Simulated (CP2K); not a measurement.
# C6H4F2 (1,4-difluorobenzene): a chain of runs

Wanted: a structure relaxation (IPEA1-xTB), then molecular dynamics (IPEA1-xTB) of C6H4F2 (1,4-difluorobenzene). 

The calculation is run with CP2K 2026.2.

3 further runs of the same task are left out: 3 set aside as unsound or not needed.

## Step 1: The molecule

C6H4F2 has 12 atoms, charge 0, and is taken as a singlet. As SMILES, `Fc1ccc(F)cc1`. The shape is that of a GFN2-xTB optimisation. The run starts from this shape.

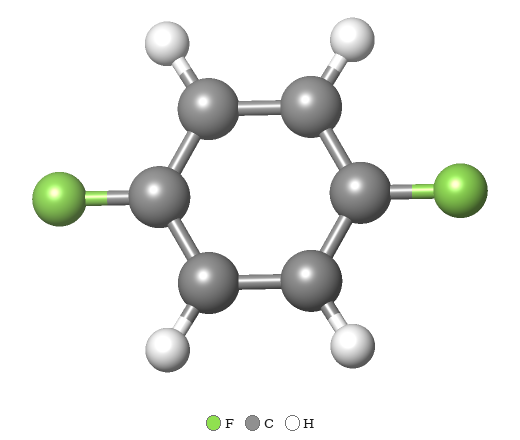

The structure, seen from a chosen angle (fluorine green, carbon grey, hydrogen white).

## Step 2: A geometry optimisation at IPEA1-xTB (run 1)

File qs.inp:

```
&GLOBAL
  PROJECT_NAME qs
  RUN_TYPE GEO_OPT
  PRINT_LEVEL LOW
&END

&FORCE_EVAL
  METHOD QS
  &DFT
    ! Quickstep
    &QS
      METHOD XTB
      EPS_DEFAULT 1.0E-10
      &XTB
        GFN_TYPE TBLITE
        &TBLITE
          METHOD IPEA1
        &END
        CHECK_ATOMIC_CHARGES F
      &END
    &END
    &POISSON
      PERIODIC NONE
      POISSON_SOLVER ANALYTIC
    &END
    &SCF
      SCF_GUESS ATOMIC
      EPS_SCF 1.0E-06
      MAX_SCF 150
      ADDED_MOS 8
      &DIAGONALIZATION
        ALGORITHM STANDARD
      &END
      &MIXING
        METHOD DIRECT_P_MIXING
        ALPHA 0.4
      &END
      &SMEAR ON
        METHOD FERMI_DIRAC
        ELECTRONIC_TEMPERATURE [K] 300
      &END
    &END
    ! extra output
    &PRINT
      &MOMENTS
        PERIODIC F
        REFERENCE COM
        MAX_MOMENT 1
      &END
      &MULLIKEN OFF
      &END
      &HIRSHFELD OFF
      &END
    &END
  &END
  ! structure
  &SUBSYS
    ! vacuum box
    &CELL
      ABC 12.6 14.8 14.2
      PERIODIC NONE
    &END
    &COORD
      F      0.819490    -1.509770     2.092640
      C      0.411960    -0.758770     1.051010
      C      0.724150     0.589780     1.036960
      C      0.305430     1.360910    -0.031920
      C     -0.411770     0.758690    -1.051270
      F     -0.820250     1.510870    -2.092120
      C     -0.723970    -0.589560    -1.037110
      C     -0.304900    -1.361010     0.031960
      H      1.285670     1.019040     1.851430
      H      0.527000     2.414930    -0.082260
      H     -1.285110    -1.020380    -1.850620
      H     -0.527690    -2.414740     0.081300
    &END
    &TOPOLOGY
      &CENTER_COORDINATES
      &END
    &END
  &END
&END

! ionic moves
&MOTION
  &GEO_OPT
    OPTIMIZER LBFGS
    MAX_ITER 100
    MAX_FORCE 4.5E-04
    RMS_FORCE 3.0E-04
  &END
  ! extra output
  &PRINT
    &TRAJECTORY
      &EACH
        GEO_OPT 1
      &END
    &END
    &FORCES ON
      &EACH
        GEO_OPT 1
      &END
    &END
    &RESTART OFF
    &END
    &RESTART_HISTORY OFF
    &END
  &END
&END
```

On the command line:

```bash
$ OMP_NUM_THREADS=1 cp2k.psmp qs.inp > qs.out
```

Log (excerpt; [...] marks lines left out):

```text
CP2K| version string:                                       CP2K version 2026.2
[...]
 GLOBAL| Method name                                                        CP2K
[...]
 GLOBAL| Run type                                                        GEO_OPT
[...]
                             - Atoms:                                         12
[...]
                             - Spherical basis functions:                     48
[...]
 Number of electrons:                                                         42
[...]
  *** SCF run converged in    12 steps ***
[...]
 ENERGY| Total FORCE_EVAL ( QS ) energy [hartree]            -27.499201450078676
[...]
 OPT| Step number                                                              1
[...]
 OPT| Total energy [hartree]                                      -27.4992515559
[...]
 OPT| Step number                                                              4
[...]
 OPT| Total energy [hartree]                                      -27.4993021373
[...]
 OPT| Step number                                                              5
[...]
 OPT| Total energy [hartree]                                      -27.4993062232
[...]
 ***                    GEOMETRY OPTIMIZATION COMPLETED                      ***
[...]
  *** SCF run converged in     1 steps ***
[...]
  Fermi energy:                                                -0.26440638579925
[...]
 TB_DIPOLE| Moment [Debye]          0.00052895      -0.00037832      -0.00034174
 TB_DIPOLE| Derivative [a.u.]       0.00000000       0.00000000       0.00000000
 ENERGY| Total FORCE_EVAL ( QS ) energy [hartree]            -27.499306223236800
[...]
```

Wall time 0.74 s (1 thread of Arm Neoverse N1, shared host); peak memory 0.14 GiB.

The path in brief:

| step | energy from the first frame kept (eV) | largest force (eV/Å) |
| --- | --- | --- |
| 1 | 0.0000 | 0.1411 |
| 2 | -0.0005 | 0.0615 |
| 3 | -0.0010 | 0.0753 |
| 4 | -0.0014 | 0.0483 |
| 5 | -0.0015 | 0.0156 |
| 6 | -0.0015 | 0.0156 |

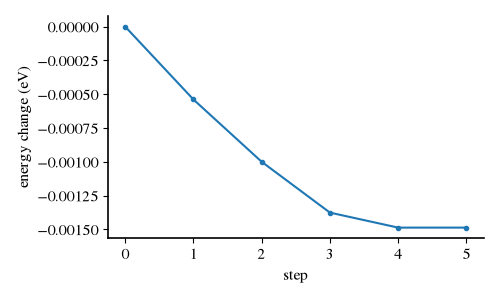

Energy along the run.

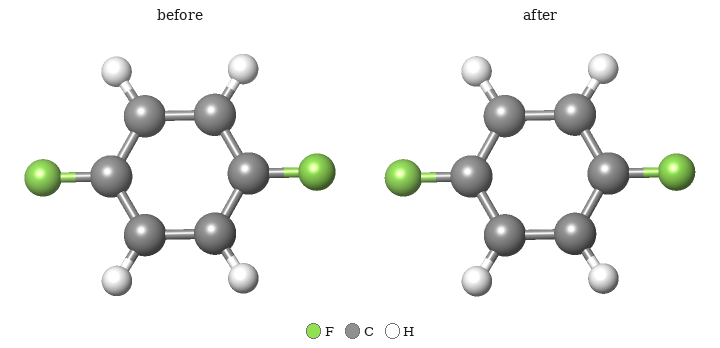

Before and after, at one scale.

After the run. Bond lengths: F1–C2 1.344 Å, C2–C3 1.385 Å, C3–C4 1.386 Å, C4–C5 1.385 Å, C5–F6 1.344 Å, C5–C7 1.385 Å, C2–C8 1.385 Å, C7–C8 1.386 Å, C3–H9 1.080 Å, C4–H10 1.080 Å, C7–H11 1.080 Å, C8–H12 1.080 Å. Some angles: F1–C2–C3 118.7°, F1–C2–C8 118.7°, C3–C2–C8 122.7°, C2–C3–C4 118.7°, C3–C4–C5 118.7°, C4–C5–F6 118.7°, C4–C5–C7 122.7°, F6–C5–C7 118.7°, C5–C7–C8 118.7°, C2–C8–C7 118.7°.

## Step 3: Molecular dynamics at IPEA1-xTB (NVT dynamics, thermostat NOSE) (run 2)

File mol.inp:

```
&GLOBAL
  PROJECT mol
  RUN_TYPE MD
  PRINT_LEVEL LOW
  SEED 5096
&END GLOBAL

&FORCE_EVAL
  METHOD QS
  &DFT
    ! Quickstep
    &QS
      METHOD XTB
      EPS_DEFAULT 1.0E-10
      &XTB
        GFN_TYPE TBLITE
        &TBLITE
          METHOD IPEA1
        &END TBLITE
        CHECK_ATOMIC_CHARGES F
      &END XTB
    &END QS
    &POISSON
      PERIODIC NONE
      POISSON_SOLVER ANALYTIC
    &END POISSON
    &SCF
      SCF_GUESS ATOMIC
      EPS_SCF 1.0E-06
      MAX_SCF 150
      ADDED_MOS 8
      &DIAGONALIZATION
        ALGORITHM STANDARD
      &END DIAGONALIZATION
      &MIXING
        METHOD DIRECT_P_MIXING
        ALPHA 0.4
      &END MIXING
      &SMEAR ON
        METHOD FERMI_DIRAC
        ELECTRONIC_TEMPERATURE [K] 300
      &END SMEAR
    &END SCF
    &PRINT
      &MOMENTS
        PERIODIC F
        REFERENCE COM
        MAX_MOMENT 1
      &END MOMENTS
      &MULLIKEN OFF
      &END MULLIKEN
      &HIRSHFELD OFF
      &END HIRSHFELD
    &END PRINT
  &END DFT
  &SUBSYS
    &CELL
      ABC 12.6 14.8 14.2
      PERIODIC NONE
    &END CELL
    &COORD
      F      7.117339     5.893315     9.187324
      C      6.710767     6.642862     8.148565
      C      7.025891     7.991372     8.138985
      C      6.606101     8.764610     7.068020
      C      5.888701     8.157007     6.050920
      F      5.481521     8.906908     5.012634
      C      5.573823     6.808351     6.060323
      C      5.993541     6.035166     7.131390
      H      7.587768     8.423762     8.953827
      H      6.829336     9.820241     7.019631
      H      5.011957     6.375557     5.245764
      H      5.769904     4.979700     7.179497
    &END COORD
    &TOPOLOGY
      &CENTER_COORDINATES
      &END CENTER_COORDINATES
    &END TOPOLOGY
  &END SUBSYS
&END FORCE_EVAL

&MOTION
  &MD
    ENSEMBLE NVT
    STEPS 30
    TIMESTEP 0.5
    TEMPERATURE 800
    &THERMOSTAT
      TYPE NOSE
      REGION GLOBAL
      &NOSE
        LENGTH 3
        TIMECON [fs] 50
      &END NOSE
    &END THERMOSTAT
  &END MD
  &PRINT
    &TRAJECTORY
      &EACH
        MD 1
      &END EACH
    &END TRAJECTORY
    &FORCES ON
      &EACH
        MD 1
      &END EACH
    &END FORCES
    &RESTART OFF
    &END RESTART
    &RESTART_HISTORY OFF
    &END RESTART_HISTORY
  &END PRINT
&END MOTION
```

On the command line:

```bash
$ OMP_NUM_THREADS=1 cp2k.psmp -i mol.inp > mol.out 2>&1
```

Log (excerpt; [...] marks lines left out):

```text
CP2K| version string:                                       CP2K version 2026.2
[...]
 GLOBAL| Method name                                                        CP2K
[...]
 GLOBAL| Run type                                                             MD
[...]
                             - Atoms:                                         12
[...]
                             - Spherical basis functions:                     48
[...]
 Number of electrons:                                                         42
[...]
  *** SCF run converged in    12 steps ***
[...]
 ENERGY| Total FORCE_EVAL ( QS ) energy [hartree]            -27.499306223150160
[...]
 MD| Step number                                                               1
[...]
  *** SCF run converged in    10 steps ***
[...]
  Fermi energy:                                                -0.27608922998989
[...]
 TB_DIPOLE| Moment [Debye]          0.00905574      -0.16541917       0.34071563
 TB_DIPOLE| Derivative [a.u.]       0.00005866      -0.00011405      -0.00016008
 ENERGY| Total FORCE_EVAL ( QS ) energy [hartree]            -27.482248076163625
[...]
 MD| Temperature [K]                             413.428984           396.292541
[...]
```

It took 2 s on 1 thread of Arm Neoverse N1, shared host; peak memory 0.14 GiB.

Steps, from the record of the run:

| step | potential energy change (eV) | largest force (eV/Å) | temperature (K) |
| --- | --- | --- | --- |
| 0 | 0.0000 | 0.0157 | 800 |
| 2 | 0.1133 | 2.8129 | 709 |
| 4 | 0.3305 | 4.7584 | 538 |
| 6 | 0.4833 | 5.8065 | 418 |
| 8 | 0.5279 | 5.8778 | 379 |
| 10 | 0.5620 | 5.1269 | 349 |
| 12 | 0.6918 | 4.8140 | 248 |
| 14 | 0.7929 | 5.4015 | 172 |
| 16 | 0.6645 | 4.4349 | 267 |
| 18 | 0.4923 | 3.4782 | 397 |
| 20 | 0.4837 | 2.7562 | 403 |
| 22 | 0.5569 | 3.0699 | 347 |
| 24 | 0.5663 | 3.2964 | 339 |
| 26 | 0.4813 | 3.1116 | 403 |
| 28 | 0.4055 | 3.5832 | 459 |
| 30 | 0.4642 | 4.8255 | 413 |

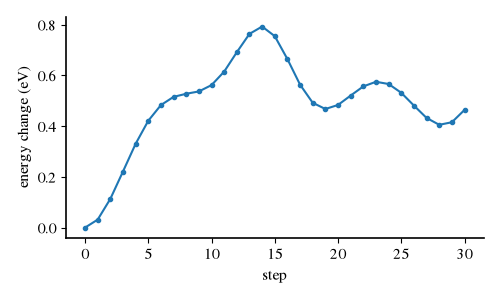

Energy along the run.

## Step 4: Summary of results

| quantity | value |
| --- | --- |
| run 1, IPEA1-xTB: total energy at the end | -27.49931 Eh |
| run 1, IPEA1-xTB: dipole moment (from atomic charges alone) | 0.00 D |
| run 2, IPEA1-xTB: potential energy of the last frame | -27.48225 Eh |

In words: The optimisation (run 1, IPEA1-xTB) took 5 steps and changed the energy by -0.003 eV. The run spans only 15 fs, so it is not equilibrated: the temperature averages 372 K over its second half, against 800 K at the start, as kinetic energy flows into the vibrations of a start near a minimum.
